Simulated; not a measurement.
# The perfect GaP wire along [110], 8 atoms a period, H-terminated, part 2 of 3

Aim: is the GaP wire along [110], 8 atoms a period, H-terminated a metal or a semiconductor?

DFT PBE, plane waves, PAW; relaxation of a wire's period (the session's first sound run).

So far. Step 2 (The relaxed wire): The cell's length comes to 3.950 Å with spin left out.

## Step 3: The wire at its relaxed period

This step: DFT PBE, plane waves, PAW; bands of a perfect wire.

At the relaxed period the bands are computed along the axis; those that cross an energy going forward count the channels that a perfect wire would open there.

Contents of input.yaml:

```yaml
crystal:
  lattice:
    - [15.425, 0.0, 0.0]
    - [0.0, 13.276, 0.0]
    - [0.0, 0.0, 3.9499713325]
  atoms:
    - { symbol: H, position: [0.228005136, 0.396283255, 0.0] }
    - { symbol: Ga, position: [0.276641601, 0.50001083, 0.0] }
    - { symbol: P, position: [0.543731105, 0.357505821, 0.0] }
    - { symbol: H, position: [0.602975991, 0.274971986, 0.0] }
    - { symbol: Ga, position: [0.631193756, 0.50001083, 0.0] }
    - { symbol: P, position: [0.369392797, 0.50001083, 0.5] }
    - { symbol: H, position: [0.405232104, 0.248054873, 0.5] }
    - { symbol: H, position: [0.405232104, 0.751966787, 0.5] }
    - { symbol: Ga, position: [0.451537827, 0.352582587, 0.5] }
    - { symbol: Ga, position: [0.451537827, 0.647439073, 0.5] }
    - { symbol: P, position: [0.720977927, 0.50001083, 0.5] }
    - { symbol: H, position: [0.780727751, 0.418553093, 0.5] }
    - { symbol: H, position: [0.780727751, 0.581468567, 0.5] }
    - { symbol: H, position: [0.228005136, 0.603738405, 0.0] }
    - { symbol: P, position: [0.543731105, 0.642515839, 0.0] }
    - { symbol: H, position: [0.602975991, 0.725049674, 0.0] }
kpoints:
  mp_grid: { grid: [1, 1, 21] }
  band_path: { path: ["Γ", Z], npoints: 90 }
scf:
  occupations: { method: fermi_dirac, width: 0.05 }
hamiltonian:
  xc: pbe
output:
  dos: { e_range: [-5, 4] }
  write_potential: true
  write_density: true
  volumetric_format: npy
```

Command:

```
dft run input.yaml --threads 4 --pin off --max-ram 16384MiB --backend cpu --events-out ev --progress --plain --runs-dir out
```

Numbers of over 12 decimals in the logs are rounded to 6 here.

What it wrote:

```text
[...]
Crystal: 16 atoms, lattice volume = 808.884 Å³
Basis set: ecut = 420 eV, 15859 PW (Γ)
Bands: 56, of which v1, the nominal top of the filled ones, is band 40 counted from 1 (39 counted from 0)
Symmetry: 4 space group operations
[...]
k-points: 11 of 21
[...]
SCF iter   1: F=—  HF=-18282.946674 eV  |F-HF|=—  |Δ(HF+E_count)|=         —  Δρ=2.55e-3  dr2=5.81e-1  ethr=1.77e-3  ⟨swp⟩=12.5  Hψ=3836  notcnv=0  defer=9
[...]
SCF iter   9: F=-18282.778737 eV  HF=-18282.778737 eV  |F-HF|=1.25e-8  |Δ(HF+E_count)|=   6.81e-8  Δρ=9.83e-7  dr2=7.46e-9  ethr=1.25e-10  ⟨swp⟩=7.2  Hψ=1648  notcnv=0
SCF 1 converged in 9 iterations: F = -18282.778737 eV  dr2 = 7.46e-9
[...]
NSCF: frozen V_eff on 91 k-points
WARN: The output density's exchange-correlation potential varies sharply where the density is thin. Do not read a vacuum level from v_tot or v_xc, or from such a field of the output density. On a cell that repeats whose density bears no net charge and no dipole along the vacuum's axis use v_es (v_loc + v_h of the components); under efield.dipole_correction with no amplitude use v_es + v_field, which holds any externa [...]
SCF converged after 9 iterations
Free energy (F): -18282.778737 eV
[...]
Internal energy: -18282.778737 eV  (E = F + TS)
E sigma→0 (E₀):  -18282.778737 eV
Entropy (-TS):   -0.000000 eV (-0.000 meV/atom)
Fermi energy:    -1.586662 eV
[...]
--- Band table (eV; the first three rows and the last of 11) ---
  k-point 0: bands = [... 36 lower, -3.4889, -3.3405, -3.0836, -2.4054, -0.7778, -0.0016, 0.0919, 0.6163, ... 12 higher]
  k-point 1: bands = [... 36 lower, -3.5897, -3.3193, -3.0792, -2.4878, -0.6471, 0.0720, 0.2015, 0.6540, ... 12 higher]
  k-point 2: bands = [... 36 lower, -3.7580, -3.3088, -3.1278, -2.6631, -0.2977, 0.2127, 0.4595, 0.7321, ... 12 higher]
  k-point 10: bands = [... 36 lower, -3.8771, -3.8600, -3.6714, -3.6643, 0.1300, 0.3468, 0.5672, 0.7998, ... 12 higher]
```

Run time: 92 s. Hardware: 4 threads of Arm Neoverse V1, shared host; peak memory 2.6 GiB.

In the SCF lines HF is the Harris–Foulkes energy and dr2 the Hartree energy of the density residual, in eV; the loop may stop once dr2 is under the threshold and the program's other checks hold. Hψ counts applications of the Hamiltonian.

Numbers from this step:

```yaml
band_gap: 1.628 eV
```

The electronic bands at the labelled points (eV, zero at the Fermi level):

```
point  band 37  band 38  band 39  band 40  band 41  band 42  band 43  band 44
    Γ    -1.90    -1.75    -1.50    -0.82     0.81     1.59     1.68     2.20
    Z    -2.28    -2.26    -2.10    -2.10     1.71     1.94     2.16     2.37
```

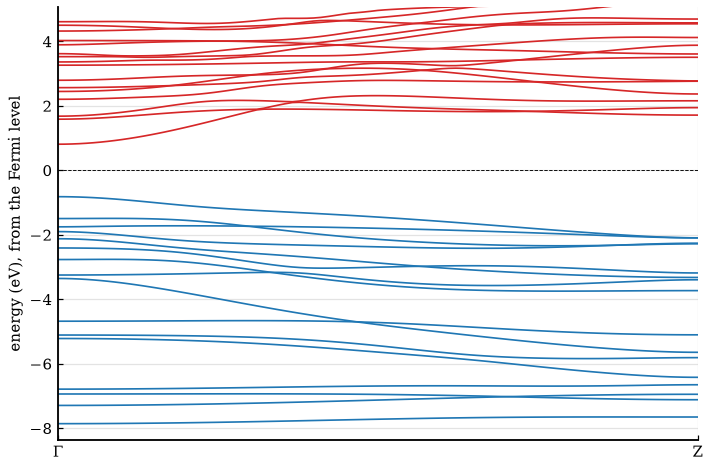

Electronic bands along the path; lines of filled and empty bands in two colours.

The gap is 1.63 eV, with spin left out.

On this path the gap is direct, 1.63 eV, with the valence top at Γ and the conduction bottom at Γ.

## Step 4: Strain along the wire, period over the relaxed period 0.96, k-mesh 1×1×16

This step: DFT PBE, plane waves, PAW; relaxation at a fixed period.

The period is set to 0.96 times the relaxed one and the atoms relax within it: strain changes bond lengths and angles, which shifts the bands against each other. Against the first PBE run of this kind, the mesh along the wire has 16 points against 21.

The cell differs from the one that the last finished run ended in (c 3.950 → 3.792 Å).

input.yaml, as its differences from that of step 3:

```diff
@@ -4,3 +4,3 @@
     - [0.0, 13.276, 0.0]
-    - [0.0, 0.0, 3.9499713325]
+    - [0.0, 0.0, 3.7919724792]
   atoms:
@@ -23,3 +23,3 @@
 kpoints:
-  mp_grid: { grid: [1, 1, 21] }
+  mp_grid: { grid: [1, 1, 16] }
   band_path: { path: ["Γ", Z], npoints: 90 }
@@ -29,6 +29,6 @@
   xc: pbe
+relax:
+  max_steps: 40
+  f_tol: 0.02
 output:
-  dos: { e_range: [-5, 4] }
-  write_potential: true
-  write_density: true
-  volumetric_format: npy
+  stress: true
```

What it wrote:

```text
Warning: output.stress: scf.convergence.dr2_threshold = 1e-7 eV (the SCF's general default) is looser than the 1.6e-9 eV advised for a printed stress (1e-10 eV for each atom of the cell: 16). What an SCF threshold leaves in a stress goes as its square root, and in the free energy as the threshold itself, and one threshold admits the most on a small cell: [figures from the program's tests cut] Every solve of this run  [...]
[...]
Crystal: 16 atoms, lattice volume = 776.529 Å³
Basis set: ecut = 420 eV, 15223 PW (Γ), exchange–correlation on 216×180×54 points (8 copies of the dense FFT grid, shifted against one another)
Bands: 56, of which v1, the nominal top of the filled ones, is band 40 counted from 1 (39 counted from 0)
Symmetry: 4 space group operations
[...]
k-points: 9 of 16
[...]
SCF iter   1: F=—  HF=-18282.842640 eV  |F-HF|=—  |Δ(HF+E_count)|=         —  Δρ=2.74e-3  dr2=7.15e-1  ethr=1.77e-3  ⟨swp⟩=12.6  Hψ=3137  notcnv=0  defer=9
[...]
SCF iter   6: F=-18282.633851 eV  HF=-18282.633852 eV  |F-HF|=1.05e-6  |Δ(HF+E_count)|=   1.60e-5  Δρ=3.27e-5  dr2=7.66e-6  ethr=1.25e-8  ⟨swp⟩=5.3  Hψ=1981  notcnv=0
SCF 1 converged in 6 iterations: F = -18282.633851 eV  dr2 = 7.66e-6
[...]
relax step   1: F+E_penalty+E_count = -18282.63385063 eV  Δ(F+E_penalty+E_count) = +0.000e0 eV  max|allowed force component| = 4.111e-1 eV/Å  Δτ_max = 0.0000 Å  (6 SCF iters, dr2 threshold 1.00e-5 eV, accepted)
[...]
SCF iter   5: F=-18282.669224 eV  HF=-18282.669226 eV  |F-HF|=1.82e-6  |Δ(HF+E_count)|=   3.87e-6  Δρ=2.49e-5  dr2=6.46e-6  ethr=1.32e-8  ⟨swp⟩=5.7  Hψ=1772  notcnv=0
SCF 2 converged in 5 iterations: F = -18282.669224 eV  dr2 = 6.46e-6
[...]
relax step   2: F+E_penalty+E_count = -18282.66922429 eV  Δ(F+E_penalty+E_count) = -3.537e-2 eV  max|allowed force component| = 1.300e-1 eV/Å  Δτ_max = 0.0698 Å  (5 SCF iters, dr2 threshold 1.06e-5 eV, accepted)
SCF iter   1: F=—  HF=-18282.672606 eV  |F-HF|=—  |Δ(HF+E_count)|=         —  Δρ=6.14e-4  dr2=2.56e-3  ethr=2.42e-5  ⟨swp⟩=3.2  Hψ=991  notcnv=0  defer=76
[...]
SCF iter   5: F=-18282.672027 eV  HF=-18282.672028 eV  |F-HF|=2.48e-7  |Δ(HF+E_count)|=   1.38e-7  Δρ=6.31e-6  dr2=4.38e-7  ethr=1.32e-9  ⟨swp⟩=5.8  Hψ=1906  notcnv=0
SCF 3 converged in 5 iterations: F = -18282.672027 eV  dr2 = 4.38e-7
[...]
relax step   3: F+E_penalty+E_count = -18282.67202742 eV  Δ(F+E_penalty+E_count) = -2.803e-3 eV  max|allowed force component| = 1.880e-2 eV/Å  Δτ_max = 0.0121 Å  (5 SCF iters, dr2 threshold 1.06e-6 eV, accepted)
[...]
SCF iter   2: F=-18282.672028 eV  HF=-18282.672028 eV  |F-HF|=6.42e-9  |Δ(HF+E_count)|=   5.05e-6  Δρ=3.16e-6  dr2=9.51e-8  ethr=1.25e-10  ⟨swp⟩=3.7  Hψ=1864  notcnv=0
SCF 4 converged in 2 iterations: F = -18282.672028 eV  dr2 = 9.51e-8
relax step   4: F+E_penalty+E_count = -18282.67202764 eV  Δ(F+E_penalty+E_count) = -2.184e-7 eV  max|allowed force component| = 1.881e-2 eV/Å  Δτ_max = 0.0000 Å  (2 SCF iters, accepted)
[...]
the band table was solved once a step of the walk had ended and its energy, with any forces and stress, was formed, with the checks that follow a solve (3397 applications of the Hamiltonian). They found nothing against the state; the energy, forces and stress were not computed again (output.eigenvalues in the input reference)
[...]
SCF converged after 2 iterations
Free energy (F): -18282.672028 eV
[...]
Internal energy: -18282.672028 eV  (E = F + TS)
E sigma→0 (E₀):  -18282.672028 eV
Fermi energy:    -1.101748 eV
[...]
--- Forces (eV/Å), atoms counted from 1 ---
  atom   1  H      0.00734351     0.00442574     0.00000000
  atom   2  Ga    -0.01881113     0.00000000     0.00000000
  atom   3  P     -0.00212251     0.00487632     0.00000000
  atom   4  H      0.00218013     0.01568291     0.00000000
  atom   5  Ga     0.00629167    -0.00000000     0.00000000
  atom   6  P      0.00497276    -0.00000000     0.00000000
  atom   7  H      0.00351651     0.00425082     0.00000000
  atom   8  H      0.00351651    -0.00425082     0.00000000
  atom   9  Ga    -0.00776957     0.00811395     0.00000000
  atom  10  Ga    -0.00776957    -0.00811395     0.00000000
  atom  11  P      0.00942822    -0.00000000     0.00000000
  atom  12  H     -0.00413549     0.00411931     0.00000000
  atom  13  H     -0.00413549    -0.00411931     0.00000000
  atom  14  H      0.00734351    -0.00442574     0.00000000
  atom  15  P     -0.00212251    -0.00487632     0.00000000
  atom  16  H      0.00218013    -0.01568291     0.00000000
  max |Σ_I F_I| component: 9.33e-5 eV/Å
--- Stress (GPa, compression-positive) ---
       -0.063406       0.000000      -0.000000
        0.000000      -0.024975      -0.000000
       -0.000000      -0.000000       1.061185
  P = ⅓ Tr σ = 0.3243 GPa (3.243 kbar)
--- Band table (eV; the first three rows and the last of 9) ---
  k-point 0: bands = [... 36 lower, -3.2268, -3.0604, -3.0167, -1.9552, -0.2494, 0.1626, 0.4074, 0.7489, ... 12 higher]
  k-point 1: bands = [... 36 lower, -3.3232, -3.1507, -2.9760, -2.1491, -0.0084, 0.2274, 0.5280, 0.8215, ... 12 higher]
  k-point 2: bands = [... 36 lower, -3.6596, -3.1835, -3.0287, -2.5459, 0.3109, 0.5090, 0.6630, 0.9880, ... 12 higher]
  k-point 8: bands = [... 36 lower, -3.8503, -3.7008, -3.6383, -3.4779, 0.1010, 0.3963, 0.5090, 0.8010, ... 12 higher]
--- Relaxed structure (4 steps of the walk, 4 accepted, 0 SCFs on fresh bases) ---
  F+E_penalty+E_count = -18282.67202764 eV   max|allowed force component| = 1.881e-2 eV/Å
  atoms:
    - { symbol: H, position: [0.223518, 0.396488, 0.0] }
    - { symbol: Ga, position: [0.272474, 0.500011, 0.0] }
    - { symbol: P, position: [0.545591, 0.357617, 0.0] }
    - { symbol: H, position: [0.603326, 0.273706, 0.0] }
    - { symbol: Ga, position: [0.632868, 0.500011, 0.0] }
    - { symbol: P, position: [0.368527, 0.500011, 0.5] }
    - { symbol: H, position: [0.403567, 0.247872, 0.5] }
    - { symbol: H, position: [0.403567, 0.752150, 0.5] }
    - { symbol: Ga, position: [0.449977, 0.352324, 0.5] }
    - { symbol: Ga, position: [0.449977, 0.647698, 0.5] }
    - { symbol: P, position: [0.726110, 0.500011, 0.5] }
    - { symbol: H, position: [0.785345, 0.418124, 0.5] }
    - { symbol: H, position: [0.785345, 0.581898, 0.5] }
    - { symbol: H, position: [0.223518, 0.603533, 0.0] }
    - { symbol: P, position: [0.545591, 0.642404, 0.0] }
    - { symbol: H, position: [0.603326, 0.726316, 0.0] }
```

It took 99 s on 4 threads; peak memory 2.6 GiB; 6.5 min of CPU time.

Step by step:

```
step  energy less that of the first step (eV)  largest force component (eV/Å)
   1                                   0.0000                          0.4111
   2                                  -0.0354                          0.1300
   3                                  -0.0382                          0.0188
   4                                  -0.0382                          0.0188
```

The run keeps the 4 symmetry operations that it works with, so distortions that break them were not tested.

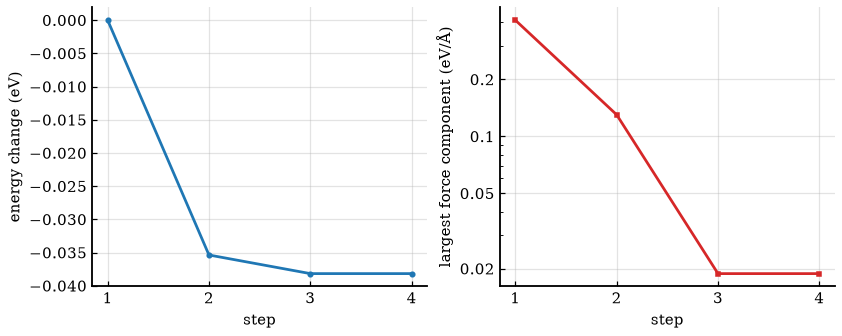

Energy and largest force along the relaxation.

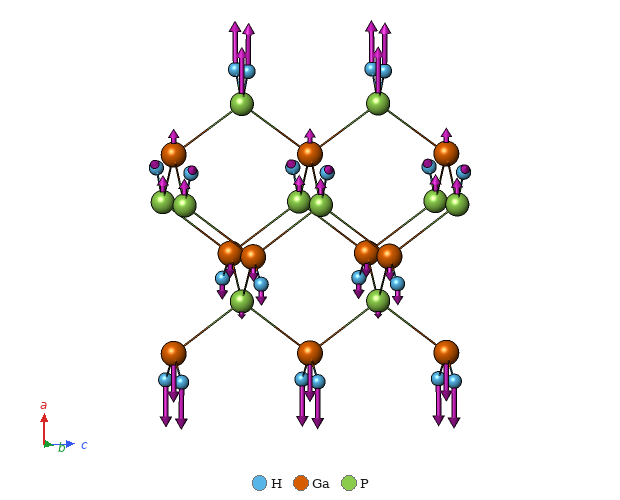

Displacements in the relaxation, exaggerated; the longest in the cell stands for 0.08 Å. 1×1×2 cells are drawn. Some periodic images of atoms are drawn too.

The atoms that moved most (Å):

```
atom      dx      dy     dz  length
 P11   0.079   0.000  0.000   0.079
 H13   0.071   0.006  0.000   0.071
 H12   0.071  -0.006  0.000   0.071
  H1  -0.069   0.003  0.000   0.069
 H14  -0.069  -0.003  0.000   0.069
 Ga2  -0.064   0.000  0.000   0.064
 P15   0.029  -0.001  0.000   0.029
  P3   0.029   0.001  0.000   0.029
```

The relaxed structure:

```xyz
16
Lattice="15.4250 0.0000 0.0000 0.0000 13.2760 0.0000 0.0000 0.0000 3.7920" Properties=species:S:1:pos:R:3
H     3.4478    5.2638    0.0000
Ga    4.2029    6.6381    0.0000
P     8.4157    4.7477    0.0000
H     9.3063    3.6337    0.0000
Ga    9.7620    6.6381    0.0000
P     5.6845    6.6381    1.8960
H     6.2250    3.2907    1.8960
H     6.2250    9.9855    1.8960
Ga    6.9409    4.6774    1.8960
Ga    6.9409    8.5988    1.8960
P    11.2002    6.6381    1.8960
H    12.1139    5.5510    1.8960
H    12.1139    7.7253    1.8960
H     3.4478    8.0125    0.0000
P     8.4157    8.5286    0.0000
H     9.3063    9.6426    0.0000
```

This step gave:

```
band gap : 1.706 eV
```

The electronic bands at the labelled points (eV, zero at the Fermi level):

```
point  band 37  band 38  band 39  band 40  band 41  band 42  band 43  band 44
    Γ    -2.13    -1.96    -1.92    -0.85     0.85     1.26     1.51     1.85
    Z    -2.75    -2.60    -2.54    -2.38     1.20     1.50     1.61     1.90
```

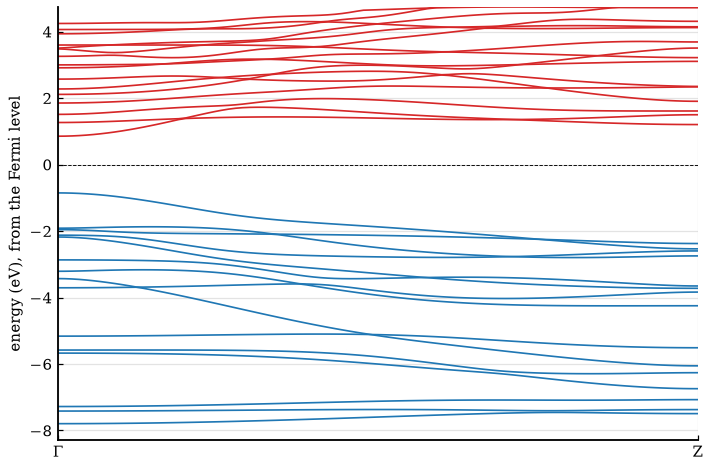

Electronic bands along the path; lines of filled and empty bands in two colours.

The gap is 1.71 eV, against 1.63 eV under PBE at the relaxed period.

## Step 5: Strain along the wire, period over the relaxed period 0.98, k-mesh 1×1×16

The period is set to 0.98 times the relaxed one and the atoms relax within it: strain changes bond lengths and angles, which shifts the bands against each other. Against the first PBE run of this kind, the mesh along the wire has 16 points against 21.

The cell differs from the one that the last finished run ended in (c 3.792 → 3.871 Å).

input.yaml, as its differences from that of step 4:

```diff
@@ -4,3 +4,3 @@
     - [0.0, 13.276, 0.0]
-    - [0.0, 0.0, 3.7919724792]
+    - [0.0, 0.0, 3.8709719058]
   atoms:
```

What it wrote:

```text
[...]
Crystal: 16 atoms, lattice volume = 792.707 Å³
Basis set: ecut = 420 eV, 15571 PW (Γ), exchange–correlation on 216×180×54 points (8 copies of the dense FFT grid, shifted against one another)
Bands: 56, of which v1, the nominal top of the filled ones, is band 40 counted from 1 (39 counted from 0)
Symmetry: 4 space group operations
[...]
- { symbol: Ga, position: [0.450713, 0.352607, 0.500000] }
    - { symbol: Ga, position: [0.450713, 0.647415, 0.500000] }
    - { symbol: P, position: [0.723793, 0.50001083, 0.500000] }
    - { symbol: H, position: [0.783298, 0.418349, 0.500000] }
    - { symbol: H, position: [0.783298, 0.581673, 0.500000] }
    - { symbol: H, position: [0.225594, 0.603675, 0.0] }
    - { symbol: P, position: [0.544627, 0.642288, 0.0] }
    - { symbol: H, position: [0.602873, 0.725731, 0.0] }
[key lines of the parts left out:]
SCF converged after 6 iterations
Free energy (F): -18282.751400 eV
Fermi energy:    -1.356136 eV
P = ⅓ Tr σ = 0.1509 GPa (1.509 kbar)
```

Run time: 94 s. Hardware: 4 threads; peak memory 2.6 GiB.

The steps of the relaxation:

```
step  energy less that of the first step (eV)  largest force component (eV/Å)
   1                                   0.0000                          0.1947
   2                                  -0.0086                          0.0510
   3                                  -0.0091                          0.0081
```

Forces are held to the 4 operations that the run works with; a distortion that breaks them can't arise in this run.

The atoms that moved most (Å):

```
atom      dx      dy     dz  length
 P11   0.043   0.000  0.000   0.043
 H12   0.040  -0.003  0.000   0.040
 H13   0.040   0.003  0.000   0.040
 H14  -0.037  -0.001  0.000   0.037
  H1  -0.037   0.001  0.000   0.037
 Ga2  -0.036   0.000  0.000   0.036
 Ga5   0.016   0.000  0.000   0.016
 P15   0.014  -0.003  0.000   0.014
```

The relaxed structure:

```xyz
16
Lattice="15.4250 0.0000 0.0000 0.0000 13.2760 0.0000 0.0000 0.0000 3.8710" Properties=species:S:1:pos:R:3
H     3.4798    5.2619    0.0000
Ga    4.2309    6.6381    0.0000
P     8.4009    4.7493    0.0000
H     9.2993    3.6415    0.0000
Ga    9.7526    6.6381    0.0000
P     5.6870    6.6381    1.9355
H     6.2424    3.2910    1.9355
H     6.2424    9.9853    1.9355
Ga    6.9523    4.6812    1.9355
Ga    6.9523    8.5951    1.9355
P    11.1645    6.6381    1.9355
H    12.0824    5.5540    1.9355
H    12.0824    7.7223    1.9355
H     3.4798    8.0144    0.0000
P     8.4009    8.5270    0.0000
H     9.2993    9.6348    0.0000
```

The gap is 1.67 eV, against 1.63 eV under PBE at the relaxed period.

[end of part 2 of 3]

[Logs are printed without paths, hosts, clocks, repeated set-up lines and the standing remarks that a program may print on its own settings, such as how far it seeks lower states.]

[Hosts, paths, dates, database ids (printed as entryN), source tags and the programs' standing remarks are cut or masked in the printed files.]
